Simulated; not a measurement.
BGeH9O2Si2 (SMILES OB(O)[SiH]([SiH3])[GeH3])

Input file:

```
crystal:
  periodic: [false, false, false]
  atoms:
    - { symbol: O, position_ang: [1.5059, -2.3754, 0.3797] }
    - { symbol: B, position_ang: [1.3708, -0.9819, -0.0347] }
    - { symbol: O, position_ang: [2.3209, -0.4064, -0.9826] }
    - { symbol: Si, position_ang: [-0.0786, 0.1, 0.6681] }
    - { symbol: Si, position_ang: [-2.0263, -0.8291, 0.1005] }
    - { symbol: Ge, position_ang: [0.036, 2.2302, -0.224] }
    - { symbol: H, position_ang: [0.9678, -2.885, -0.2774] }
    - { symbol: H, position_ang: [3.0422, -0.0309, -0.4173] }
    - { symbol: H, position_ang: [0.0261, 0.1723, 2.1327] }
    - { symbol: H, position_ang: [-2.1233, -0.8913, -1.3652] }
    - { symbol: H, position_ang: [-2.0975, -2.188, 0.6573] }
    - { symbol: H, position_ang: [-3.1283, -0.0147, 0.6336] }
    - { symbol: H, position_ang: [-0.0834, 2.1417, -1.7667] }
    - { symbol: H, position_ang: [-1.1265, 3.0861, 0.34] }
    - { symbol: H, position_ang: [1.3944, 2.8723, 0.1559] }
basis:
  gaussian:
    orbitals: cc-pVDZ
hamiltonian:
  xc: r2scan
  dispersion: d3bj
output:
  orbitals: {}
```

Launched as:

```sh
python
```

Method: SCF r2SCAN, Gaussian basis.

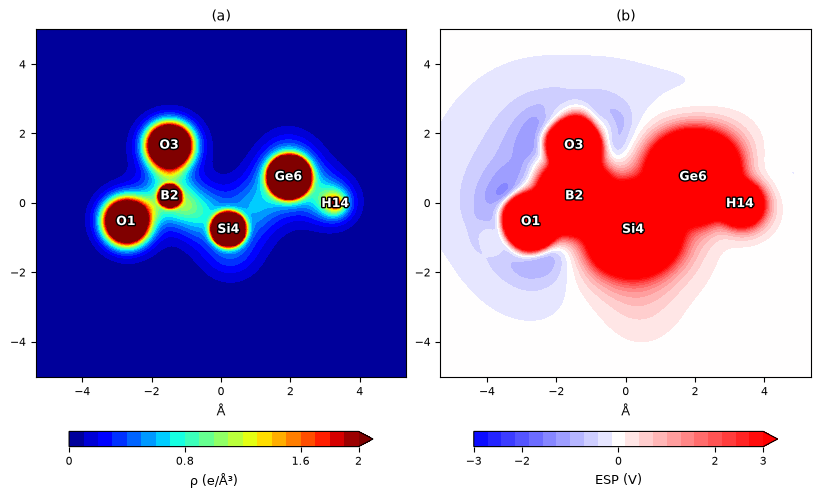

Figure 1. (a) electron density; (b) electrostatic potential on the plane of atoms Si4, Ge6 and H14.

What do the fields say about this system?

Answer.
- The section cuts through O, B, Si, Ge and H sites.
- B–O (1.46 Å): ρ at the midpoint is about 1.7 e/Å³.
- Si–B (1.94 Å): the density is about 0.84 e/Å³ at the midpoint.
- Si–Ge (2.31 Å): ρ at the midpoint is about 0.64 e/Å³.
- Ge–H (1.55 Å): ρ is about 1 e/Å³ halfway.
- In this plane, outside the dense part of the molecule, the potential is most negative (−1.4 V) near O1.

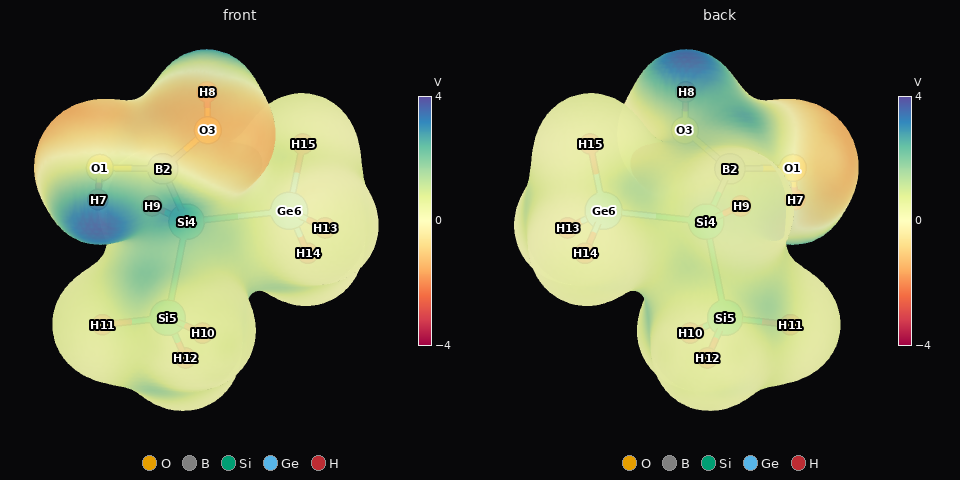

Figure 2. The electrostatic potential painted on the density surface at 0.004 e/bohr³, seen from the front and from behind; the colour scale runs from red (negative) to blue (positive).

Which sites attract a positive test charge, and which a negative one?

Answer. A positive charge is drawn to the negative regions and a negative charge to the positive ones. The most negative region (about −1.4 V) lies over O1 and O3, the most positive (about +3.5 V) over H7 and H8.

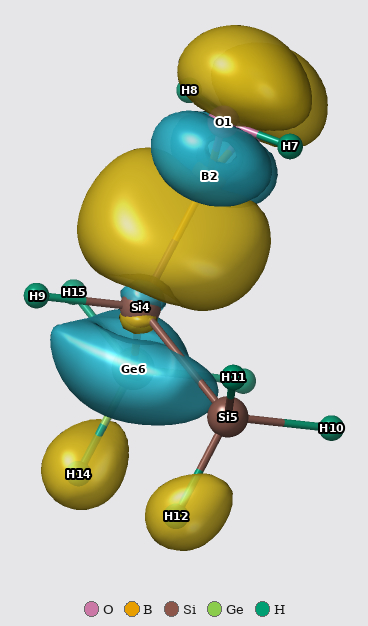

Figure 3. The HOMO at ±0.1 Å⁻³ᐟ² (yellow and cyan are the two phases), seen at an oblique angle.

What is the character of this orbital?

Answer. Its weight (Hirshfeld) is mainly on O1 (about 25 %), Si4 (about 20 %), O3 (about 20 %) and B2 (about 15 %). Its energy is −6.47 eV.

The run behind this (15 atoms in its input) needed 29 s of wall time on one thread of Arm Neoverse N1. The host was shared, so the time is rough. The program was a development build.
